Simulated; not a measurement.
Geometry relaxation, with input and output: Cu2Hg

System: Cu2Hg (P1, 12 atoms in the cell).
Method: DFT PBE, scalar-relativistic, plane waves, PAW.

The structure was made by a generator, so it may or may not be a known phase. The run did not end well. Figures and captions count atoms from 1; the log counts them from 0 in places.

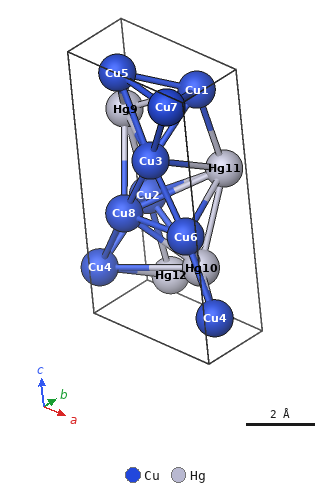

**Figure 1.** The starting structure (ball-and-stick view of the cell of the calculation, set on other vectors, seen slightly off an axis; atoms are numbered from 1 in the order of the input).

**Input file**
```yaml
crystal:
  lattice:
    - [-3.6469325087, -0.0298126719, -3.6421384968]
    - [-3.6476159564, -3.6445669806, -0.0291292242]
    - [-7.1655821908, 3.5440464828, 3.5436683421]
  atoms:
    - { symbol: Cu, position: [0.8137328412, 0.8155637565, 0.0657700682] }
    - { symbol: Cu, position: [0.3067768493, 0.2906887418, 0.5674606781] }
    - { symbol: Cu, position: [0.5640168544, 0.5805503995, 0.3215387307] }
    - { symbol: Cu, position: [0.0954735513, 0.0296875316, 0.8346725318] }
    - { symbol: Cu, position: [0.81033043, 0.3499122894, 0.0319755394] }
    - { symbol: Cu, position: [0.358008417, 0.8151529845, 0.5699617654] }
    - { symbol: Cu, position: [0.2855860929, 0.8034143292, 0.0674284027] }
    - { symbol: Cu, position: [0.7878631366, 0.3144141438, 0.569997382] }
    - { symbol: Hg, position: [0.2305218545, 0.2285785133, 0.2309657418] }
    - { symbol: Hg, position: [0.6953104596, 0.7729944299, 0.7348764872] }
    - { symbol: Hg, position: [0.9057861109, 0.9009462626, 0.3735461092] }
    - { symbol: Hg, position: [0.3965934024, 0.3480966178, 0.8818065635] }
basis:
  ecutwfc: 420
kpoints:
  mp_grid: { grid: [6, 6, 6] }
hamiltonian:
  xc: pbe
scf:
  occupations: { method: gaussian, width: 0.2 }
  lower_state_search: "off"
output:
  forces: true
  stress: true
  eigenvalues: true
relax:
  adjacent_minimum: "off"
  f_tol: 0.025
  max_steps: 60
  cell: { stress_tol: 0.25 }
```

Launch command:
```bash
dft run input.yaml --threads 1 --pin off --max-ram 2560MiB --backend cpu --events-out ev --progress --plain --runs-dir out
```

**Log**
```
Engine: dft, aarch64-unknown-linux-gnu
Pseudopotentials: kind: paw
Pseudopotential: Cu, paw, valence charge 19, recommended cutoff 420 eV (normal), Cu.paw
Pseudopotential: Hg, paw, valence charge 20, recommended cutoff 420 eV (normal), Hg.paw
Functional definition: PBE
  parameter kappa = 0.804
  parameter beta = 0.06672455060314922
  exchange = pbe_x(kappa = kappa, mu = beta*pi^2/3)
  correlation = pbe_c(beta = beta)
Crystal: 12 atoms, lattice volume = 188.532 Å³
Basis set: ecut = 420 eV, 3693 PW (Γ), exchange–correlation on 72×72×120 points (8 copies of the dense FFT grid, shifted against one another)
Bands: 140, of which v1, the nominal top of the filled ones, is band 116 counted from 1 (115 counted from 0)
Symmetry: 1 space group operations
Space group: P1 (ITA 1), of the structure as read, at distance tolerance 5.7e-5 Å
k-points: 112 of 216 (time reversal used)
Non-local potential: Cu, projectors of the file, l = 0: 3, l = 1: 2, l = 2: 3, l = 3: 1
Non-local potential: Hg, projectors of the file, l = 0: 3, l = 1: 2, l = 2: 2, l = 3: 1
PAW form: soft (Blöchl's): semilocal exchange-correlation on the pseudo side does not see the compensation charge
PAW one-centre angular grid: Cu, 590 points (default); XC on 64 Gauss nodes
PAW one-centre angular grid: Hg, 590 points (default); XC on 64 Gauss nodes
Initial density: superposition of atomic densities (neutral atoms: chi_scale 0, normalization atom), corrected by the library's trained network
Initial wavefunctions: pseudopotential atomic-orbital guess
Functional: x = pbe(κ = 0.804, μ = 0.2195149727645171), c = pbe(β = 0.06672455060314922)
SCF iter   1: F=—  HF=-108252.417855 eV  |F-HF|=—  |Δ(HF+E_count)|=         —  Δρ=1.60e-3  dr2=3.30e-3  ethr=1.77e-3  ⟨swp⟩=5.0  Hψ=48156  notcnv=0  defer=478
preconditioner: auto → Kerker (q_TF=auto, 2.824 Å⁻¹)  [metal: Δε(μ)=0.007 eV  Ē_g=10.340 eV  σ=0.200 eV  W_gap=0.02  n_scr=62 (ndim 8)  ℏωp=31.5 eV  f_vac=0.000  D(μ)=3.81/eV (n_scr^D=28)]
SCF iter   2: F=—  HF=-108252.420466 eV  |F-HF|=—  |Δ(HF+E_count)|=   2.61e-3  Δρ=9.36e-4  dr2=1.25e-3  ethr=1.42e-6  ⟨swp⟩=3.1  Hψ=35958  notcnv=0  defer=480
SCF iter   3: F=—  HF=-108252.420635 eV  |F-HF|=—  |Δ(HF+E_count)|=   1.69e-4  Δρ=3.61e-4  dr2=2.71e-4  ethr=5.37e-7  ⟨swp⟩=2.0  Hψ=21490  notcnv=0  defer=480
SCF iter   4: F=—  HF=-108252.420598 eV  |F-HF|=—  |Δ(HF+E_count)|=   3.70e-5  Δρ=1.24e-4  dr2=5.80e-5  ethr=1.17e-7  ⟨swp⟩=2.0  Hψ=19449  notcnv=0  defer=480
SCF iter   5: F=—  HF=-108252.420418 eV  |F-HF|=—  |Δ(HF+E_count)|=   1.80e-4  Δρ=5.30e-5  dr2=1.00e-5  ethr=2.50e-8  ⟨swp⟩=2.0  Hψ=20221  notcnv=0  defer=480
SCF iter   6: F=—  HF=-108252.420416 eV  |F-HF|=—  |Δ(HF+E_count)|=   1.43e-6  Δρ=2.99e-5  dr2=1.21e-6  ethr=4.31e-9  ⟨swp⟩=2.0  Hψ=20669  notcnv=0  defer=480
SCF iter   7: F=—  HF=-108252.420416 eV  |F-HF|=—  |Δ(HF+E_count)|=   7.03e-8  Δρ=1.43e-5  dr2=3.62e-7  ethr=5.19e-10  ⟨swp⟩=2.0  Hψ=18873  notcnv=0  defer=480
SCF iter   8: F=-108252.420416 eV  HF=-108252.420416 eV  |F-HF|=8.87e-8  |Δ(HF+E_count)|=   7.24e-8  Δρ=5.93e-6  dr2=5.85e-8  ethr=4.31e-11  ⟨swp⟩=7.5  Hψ=77823  notcnv=0
SCF 1 converged in 8 iterations: F = -108252.420416 eV  dr2 = 5.85e-8
  greatest PAW one-centre occupation: 1.000 electrons in one spin orbital (limit 2), on the Hg atom at site 9 (counted from 0), in its partial waves of l = 0
relax step   1: F+E_penalty+E_count = -108252.42041620 eV  Δ(F+E_penalty+E_count) = +0.000e0 eV  max|allowed force component| = 1.806e0 eV/Å  Δτ_max = 0.0000 Å  P = +2.345 GPa  Ω = 188.532 Å³  (8 SCF iters, dr2 threshold 1.00e-7 eV, accepted)
```

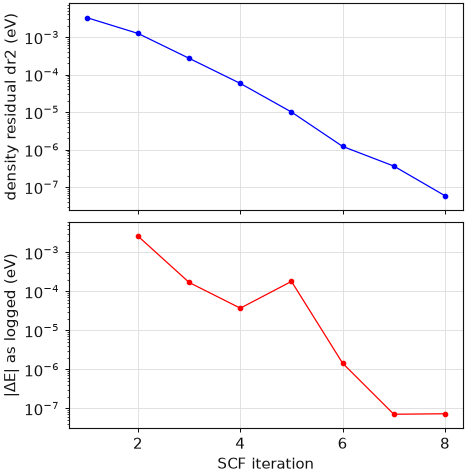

**Figure 2.** Convergence of the self-consistent field: density residual dr2 and size of the energy change against the SCF iteration. The run ended after 8 iterations.

```
Crystal: 12 atoms, lattice volume = 185.293 Å³
Basis set: ecut = 420 eV, 3641 PW (Γ), exchange–correlation on 72×72×120 points (8 copies of the dense FFT grid, shifted against one another)
Initial density: handed on by an earlier stage of this run
Initial wavefunctions: those handed on with the density
```

**What the run reported**

- outcome: stopped at the time limit
- space group (tolerance 0.01 Å): P1 (1)
- hardware: 1 thread of Arm Neoverse V1, 24 GiB of memory available, shared host
- wall time: 9.4 min
- peak memory: 1.9 GiB

**Diagnosis**

The run was cut off by its time limit, so the output is incomplete.
